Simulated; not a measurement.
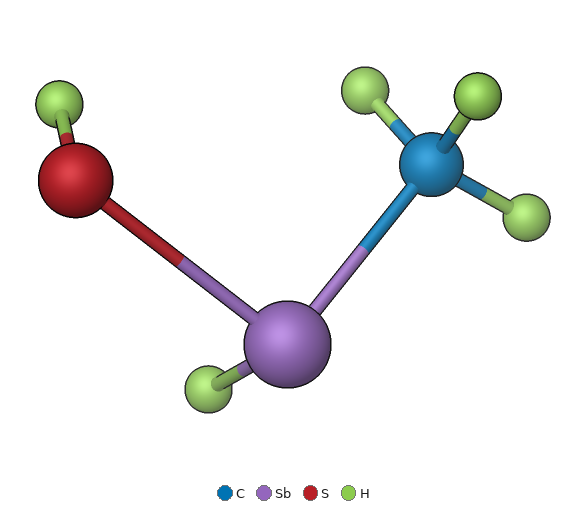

The structure as it stands in the input.

The calculation was set up as follows.

```yaml
crystal:
  periodic: [false, false, false]
  atoms:
    - {symbol: C, position_ang: [-0.724000, 0.806223, -0.383962]}
    - {symbol: Sb, position_ang: [1.341323, 0.192337, -0.437228]}
    - {symbol: S, position_ang: [1.388770, -0.922610, 1.720267]}
    - {symbol: H, position_ang: [-0.828991, 1.601748, 0.353183]}
    - {symbol: H, position_ang: [-1.367239, -0.030386, -0.115915]}
    - {symbol: H, position_ang: [-1.006382, 1.185205, -1.367912]}
    - {symbol: H, position_ang: [0.998926, -1.220833, -1.345903]}
    - {symbol: H, position_ang: [0.289792, -1.668883, 1.521669]}
basis:
  gaussian: {orbitals: def2-SVP}
magnetization: {spin_polarized: true, initial_magnetization: 0}
hamiltonian: {xc: {name: revPBE}}
md: {timestep: 1 fs, n_steps: 20, ensemble: nvt_nose_hoover, temperature: 1500, initial_velocities: maxwell_boltzmann, seed: 267}
```

Command:

```sh
dft run in.yaml --threads 2 --pin off --events-out ev --progress --plain --max-ram 4352MiB
```

Output (its end):

```
mean field -18485.99569504 eV, -679.3478115346 hartree, gradient 1.3e-5 eV, S^2 0.000000; 1 other end points of the search recorded, 0 dependent functions left out
the calculation of the forces begins
reference -18485.99573470 eV, -679.3478129922 hartree; 25, 25 occupied and 58, 58 virtual orbitals, 969 factors
md step    19: t =    19.00 fs  T =   883.3 K  F+E_penalty+E_count = -18485.99569504 eV  E_kin = 0.685015 eV  conserved = -18485.31915878 eV  (29 SCF iters)
these checks for a lower state are left out or cut short: starts, cluster_reference, orbital_swaps, neighbouring_geometries, increment
969 factors; their error is unknown
mean field -18486.12760996 eV, -679.3526593188 hartree, gradient 1.2e-5 eV, S^2 0.000000; 0 other end points of the search recorded, 0 dependent functions left out
the calculation of the forces begins
reference -18486.12765001 eV, -679.3526607906 hartree; 25, 25 occupied and 58, 58 virtual orbitals, 969 factors
969 factors; their error is unknown
mean field -18486.12760996 eV, -679.3526593188 hartree, gradient 1.2e-5 eV, S^2 0.000000; 1 other end points of the search recorded, 0 dependent functions left out
the calculation of the forces begins
reference -18486.12765001 eV, -679.3526607906 hartree; 25, 25 occupied and 58, 58 virtual orbitals, 969 factors
md step    20: t =    20.00 fs  T =  1048.0 K  F+E_penalty+E_count = -18486.12760996 eV  E_kin = 0.812822 eV  conserved = -18485.32447785 eV  (29 SCF iters)
Total energy: -18486.12765001 eV, -679.3526607906 hartree
Atom 0 at    -0.754814     0.910881    -0.483443 Å, force    -0.727565    -1.293116     0.890284 eV/Å
Atom 1 at     1.329987     0.198529    -0.455858 Å, force     0.605665     0.507582     1.245627 eV/Å
Atom 2 at     1.429933    -0.975975     1.841366 Å, force    -0.173406    -0.203618    -0.541090 eV/Å
Atom 3 at    -0.942469     1.570405     0.457426 Å, force    -0.030891    -0.691343    -1.726546 eV/Å
Atom 4 at    -1.422715    -0.058013    -0.530766 Å, force     0.853973     1.782260     0.346646 eV/Å
Atom 5 at    -0.731943     1.352188    -1.507664 Å, force    -0.543883     0.547874     0.468683 eV/Å
Atom 6 at     0.762218    -1.103674    -1.308441 Å, force    -0.122098    -1.177153    -0.657008 eV/Å
Atom 7 at     0.848281    -2.191715     1.518727 Å, force     0.138205     0.527514    -0.026596 eV/Å
Dipole moment:    -0.199085     0.056408    -0.405671 e Å
```

Self-consistency was reached.

The calculation behind this (8 atoms in its input) took 47 s of wall time on 2 threads of Arm Neoverse V1. The host was shared, so the time is rough. The program was a development build.
